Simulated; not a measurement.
# BiPbCl3: what a guessed cell relaxes into

Where does this trial cell of BiPbCl3 go when cell and atoms are let free?

Method: DFT PBE, scalar-relativistic, plane waves, PAW.

## 1. The structure to begin with

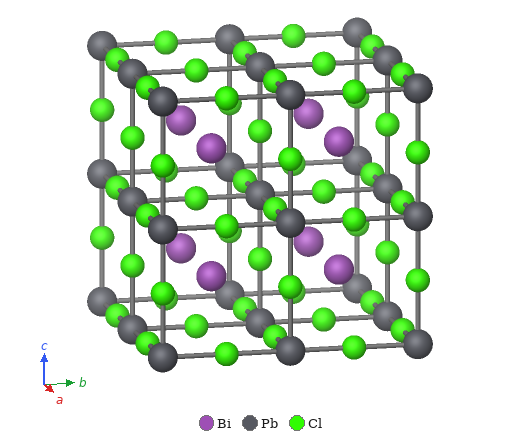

Start, viewed slightly off an axis; bismuth purple, lead dark grey, chlorine green. 2×2×2 cells are drawn. Atoms on the faces are drawn again on the opposite ones.

Coordinates:

```cif
data_structure
_symmetry_space_group_name_H-M 'P 1'
_symmetry_Int_Tables_number 1
_cell_length_a 5.2324
_cell_length_b 5.2324
_cell_length_c 5.2324
_cell_angle_alpha 90.000
_cell_angle_beta 90.000
_cell_angle_gamma 90.000
_cell_volume 143.25
loop_
_atom_site_label
_atom_site_type_symbol
_atom_site_fract_x
_atom_site_fract_y
_atom_site_fract_z
_atom_site_occupancy
Bi1 Bi 0.50000 0.50000 0.50000 1
Pb1 Pb 0.00000 0.00000 0.00000 1
Cl1 Cl 0.50000 0.00000 0.00000 1
Cl2 Cl 0.00000 0.50000 0.00000 1
Cl3 Cl 0.00000 0.00000 0.50000 1
```

The cell is invented: perovskite family, tilts a0a0a0 (Pm-3m, No. 221). The dimensions are guesses.

## 2. Probe: one point on a coarse mesh

input.yaml reads:

```yaml
crystal:
  lattice:
    - [5.2324164, 0.0, 0.0]
    - [0.0, 5.2324164, 0.0]
    - [0.0, 0.0, 5.2324164]
  atoms:
    - { symbol: Bi, position: [0.5, 0.5, 0.5] }
    - { symbol: Pb, position: [0.0, 0.0, 0.0] }
    - { symbol: Cl, position: [0.5, 0.0, 0.0] }
    - { symbol: Cl, position: [0.0, 0.5, 0.0] }
    - { symbol: Cl, position: [0.0, 0.0, 0.5] }
basis:
  ecutwfc: 420
kpoints:
  mp_grid: { grid: [4, 4, 4] }
hamiltonian:
  xc: pbe
scf:
  occupations: { method: gaussian, width: 0.1 }
  lower_state_search: "off"
output:
  forces: true
  stress: true
  eigenvalues: true
```

Launch:

```sh
$ dft run input.yaml --threads 1 --pin off --max-ram 2048MiB --backend cpu --events-out ev --progress --plain --runs-dir out
```

The log of the run (excerpt; [...] marks lines left out):

```text
Warning: RAYON_NUM_THREADS=1 ignored (pool sized by the plan → 1); use --threads N
[...]
Pseudopotentials: kind: paw
Pseudopotential: Bi, paw, valence charge 15, recommended cutoff 420 eV (normal), Bi.paw
Pseudopotential: Pb, paw, valence charge 14, recommended cutoff 420 eV (normal), Pb.paw
Pseudopotential: Cl, paw, valence charge 7, recommended cutoff 420 eV (normal), Cl.paw
Functional definition: PBE
[...]
Crystal: 5 atoms, lattice volume = 143.254 Å³
Basis set: ecut = 420 eV, 2801 PW (Γ), exchange–correlation on 72×72×72 points (8 copies of the dense FFT grid, shifted against one another)
Bands: 30, of which v1, the nominal top of the filled ones, is band 25 counted from 1 (24 counted from 0)
[...]
SCF converged after 9 iterations
Free energy (F): -27542.431823 eV
[...]
E sigma→0 (E₀):  -27542.415985 eV
Entropy (-TS):   -0.031678 eV (-6.336 meV/atom)
Fermi energy:    6.664332 eV
[...]
--- Forces (eV/Å), atoms counted from 1 ---
  atom   1  Bi     0.00000000     0.00000000     0.00000000
  atom   2  Pb    -0.00000000     0.00000000     0.00000000
  atom   3  Cl    -0.00000000    -0.00000000    -0.00000000
  atom   4  Cl     0.00000000     0.00000000     0.00000000
  atom   5  Cl     0.00000000     0.00000000    -0.00000000
[...]
--- Stress (GPa, compression-positive) ---
        7.822129       0.000000      -0.000000
        0.000000       7.822129       0.000000
        0.000000       0.000000       7.822129
  P = ⅓ Tr σ = 7.8221 GPa (78.221 kbar)
--- Band table (eV; the first three rows and the last of 10) ---
[...]
```

It took 3.6 s on 1 thread of Arm Neoverse V1, shared host; peak memory 0.38 GiB.

The probe gives pressure 7.8 GPa, largest force 0.00 eV/Å, gap on this mesh none (metal). A guess like this is first relaxed loosely on the coarse mesh.

(Part 1 of 3 ends here.)
